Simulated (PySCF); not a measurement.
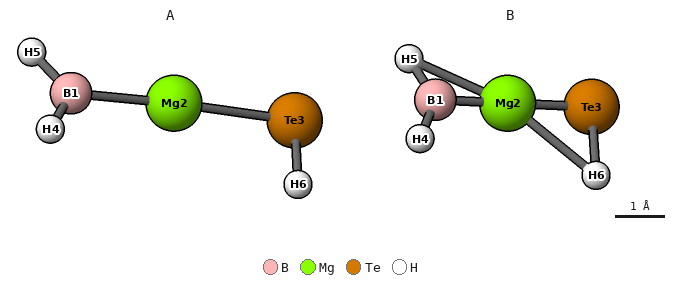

Two geometries of MgBH₃Te, drawn at one scale. One is the start of a relaxation, the other its converged end. A ball-and-stick model, seen from a free direction.

Theory: RKS PBE-D4/def2-SVP, density fitting in PySCF 2.14.0. 

> Which geometry has the lower energy?

Structure A is the relaxed one. It is one of the separated reactants of a reaction. The largest move after the best rigid fit is that of Te3, 0.95 Å. Largest moves by element: Te 0.95 Å, H 0.92 Å, B 0.53 Å, Mg 0.14 Å. Near-neighbour distances that change, for instance: Mg2–H5 2.216 → 3.125 Å, Mg2–Te3 1.891 → 2.671 Å, Mg2–H6 2.353 → 3.032 Å, B1–Mg2 1.623 → 2.279 Å. Bond angles that change, for instance: H4–B1–H5 133.5° → 114.1°, Mg2–B1–H5 106.5° → 123.6°, Mg2–Te3–H6 79.5° → 85.0°. After 17 geometry steps the energy has fallen by 9.328 eV. Cost: 86 s on 2 threads of Intel Xeon @ 2.60GHz (shared host).
